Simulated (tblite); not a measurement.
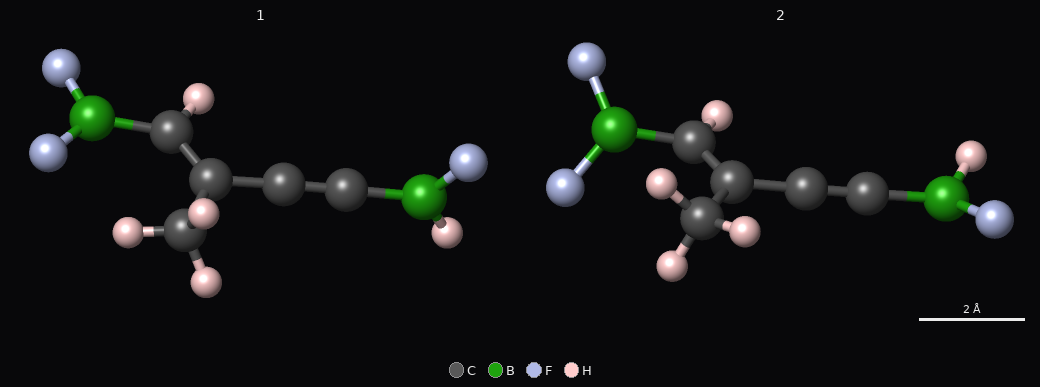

Two geometries of C5H5B2F3, drawn at one scale. One is the start of a relaxation, the other its converged end. A ball-and-stick model, seen from a free direction.

All numbers below come from tblite, GFN2-xTB geometry optimisation, gas phase. 

Q: Which geometry has the lower energy?

A: Structure 1 is the relaxed one. The largest move after the best rigid fit is that of an H atom, 1.46 Å. By element the largest moves are H 1.46 Å, F 1.09 Å, C 0.33 Å, B 0.22 Å. Near-neighbour distances that change, for instance: B–F 1.457 → 1.316 Å, C–H 1.132 → 1.084 Å, B–C 1.550 → 1.509 Å, C–C 1.450 → 1.411 Å. Bond angles that change, for instance: C–C–C 120.1° → 114.2°, C–B–F 120.3° → 126.1°, C–C–B 122.5° → 128.1°. Groups turn about C–C by about 55°. Over 216 geometry steps the energy falls by 1.517 eV. The run took 1.2 s on 1 thread of Arm Neoverse V2 (shared host).
